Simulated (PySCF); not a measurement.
C4H9Cl3Si (Si(tBu)Cl3)

```xyz
17

Si    0.0816    0.0731   -1.7155
C    -0.0105   -0.0067    0.1621
C    -1.4836    0.0373    0.5793
C     0.7450    1.1969    0.7343
C     0.6380   -1.3159    0.6236
H    -1.5568   -0.0106    1.6790
H    -1.9733    0.9669    0.2507
H    -2.0504   -0.8121    0.1677
H     0.3086    2.1498    0.3976
H     1.8071    1.1861    0.4459
H     0.6937    1.1751    1.8359
H     1.6916   -1.3823    0.3117
H     0.1083   -2.1955    0.2270
H     0.6091   -1.3741    1.7248
Cl    2.0365    0.0587   -2.3577
Cl   -0.8025    1.7875   -2.4338
Cl   -0.8711   -1.5348   -2.5723
```

Geometry: PBE0-D3(BJ)/def2-SVP.

The calculation used PBE0/pcSseg-1, SCF density, gas phase, non-relativistic (PySCF).

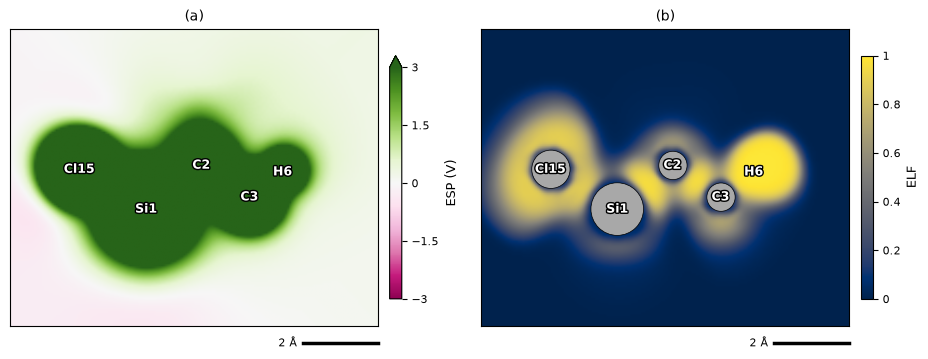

Figure 1. (a) electrostatic potential; (b) ELF on the plane of atoms Si1, C2 and C3. Grey discs cover the atomic cores in the ELF map.

> Interpret the plot.

The plane passes through Si, C, H and Cl nuclei.
C–C (1.53 Å): the ELF peaks at about 0.95 between the atoms (localised, covalent bonding).
C–Si (1.88 Å): the ELF peaks at about 0.95 between the atoms, as expected for localised, covalent bonding.
Si–Cl (2.06 Å): the ELF peaks at about 0.90 between the atoms (a polar covalent bond).
C–H (1.10 Å): the ELF climbs to about 1 towards the hydrogen, as it does in any bond to H (an ordinary covalent bond to hydrogen).
The ELF also peaks beside Cl15, away from the bonds: lone-pair regions.
In this plane, outside the dense part of the molecule, the potential is most negative (−0.5 V) near Cl15.

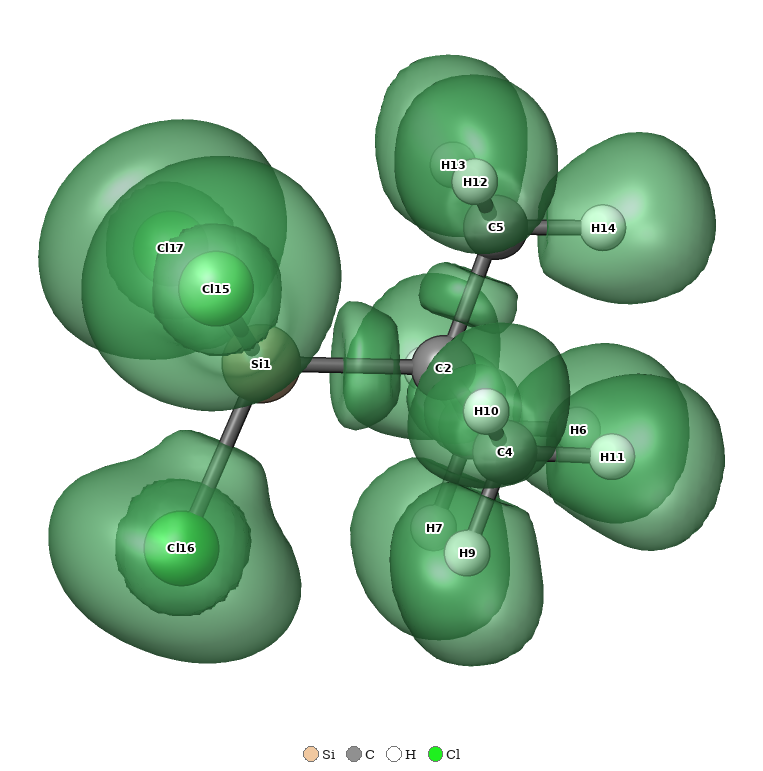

Figure 2. Isosurface of the ELF at 0.75 (green), seen at an oblique angle. Only the valence region is drawn (cores and ρ < 0.01 e/Å³ removed).

> Describe the localisation domains.

The ELF exceeds this value in three regions between bonded C–C atoms (shared pairs), one region between bonded C–Si atoms (shared pairs), nine regions around hydrogen nuclei and three regions on Cl in which the atom's valence shell and bonds are merged.

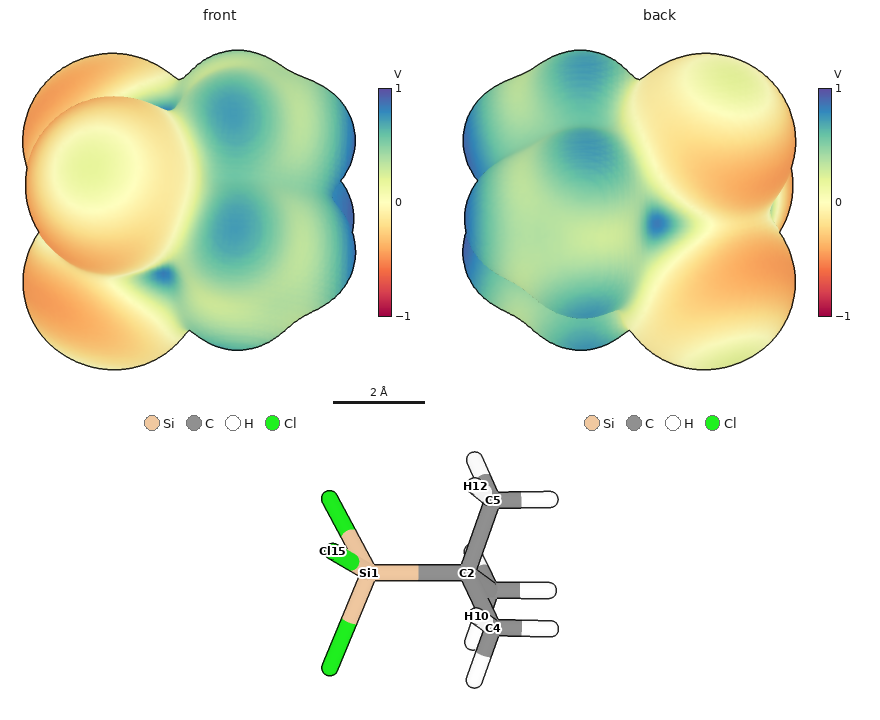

Figure 3. The molecular electrostatic potential painted on the density surface at 0.002 e/bohr³, seen from the front and from behind; red is negative and blue positive. The bare structure is drawn below in the same view.

> Where is the surface potential most negative and most positive?

The most negative region (about −0.4 V) lies over Cl15, Cl16 and Cl17, the most positive (about +0.9 V) over H6, H11 and H14.

> What dipole moment does the calculation give?

Its dipole moment is 2.72 D.

The PBE0/pcSseg-1 NMR shielding run behind this (17 atoms in its input) needed 62 s of wall time on one thread of Intel Xeon Platinum 8259CL, with a peak memory of 1.2 GiB. The host was shared, so the time is rough.
